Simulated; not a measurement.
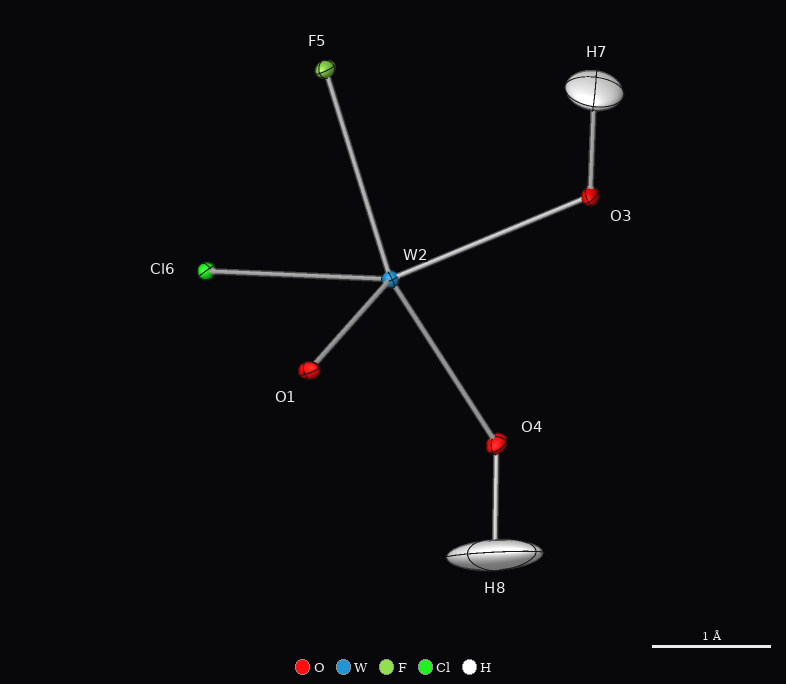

Displacement ellipsoids at the 50 % level, from the internal vibrations of the free molecule (harmonic, no overall translation or rotation; no half-axis is drawn under 0.075 Å). Charge 0, singlet. Vibrations computed with RKS PBE0-D4/def2-TZVP, core potentials on W. Temperature: 100 K.

Question: Which atom has the largest mean-square displacement?

Answer: H8, with U_eq = 0.0515 Å².

Question: Does H8 move more along its bond or across it?

Answer: Across it: the root-mean-square amplitude is 0.089 Å along the bond and up to 0.325 Å across, since bending and torsion are softer than stretching.

Give the displacement parameters, one line for each set of equivalent atoms.

```tsv
atom	U_eq (Å²)	rms amplitudes (Å)
O1	0.0029	0.032, 0.052, 0.070
W2	0.00013	0.010, 0.011, 0.012
O3	0.0055	0.038, 0.051, 0.112
O4	0.0036	0.038, 0.060, 0.076
F5	0.0039	0.037, 0.055, 0.086
Cl6	0.0018	0.033, 0.034, 0.056
H7	0.0287	0.078, 0.162, 0.232
H8	0.0515	0.085, 0.204, 0.325
```

Run time: the PBE0-D4/def2-TZVP vibrational analysis behind this (8 atoms in its input) took 90 s (wall time) on 4 threads of Intel Xeon 6975P-C. Command: `dft run in.yaml --threads 4 --pin off --events-out ev --progress --plain --max-ram 11315MiB`. The host was shared, so the time is rough. The program was a development build.
